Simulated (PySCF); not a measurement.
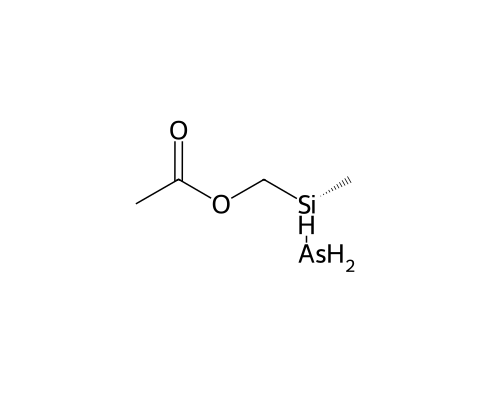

The computed structure is the end point of a GFN2-xTB optimisation. No frequency run is at hand to confirm it as a minimum. Level of theory: PBE0/pcSseg-1, gas phase (PySCF 2.14.0).

What does the calculation give?

The species is C4H11AsO2Si (`CC(=O)OC[Si@H](C)[AsH2]`).
- dipole moment: 2.23 D
- HOMO energy (Kohn–Sham orbital): −7.13 eV
- LUMO energy (Kohn–Sham orbital): 0.07 eV
- HOMO–LUMO gap: 7.20 eV

The geometry is semi-empirical. Around As, Si such bond lengths and angles can be off by a tenth of an ångström or more and by several degrees, and values that hang on the shape move with them.

The PBE0/pcSseg-1 NMR shielding run behind this (19 atoms in its input) took 1.9 min on one thread of Arm Neoverse N1, with a peak memory of 0.99 GiB. The host was shared with other jobs, which can slow a run.
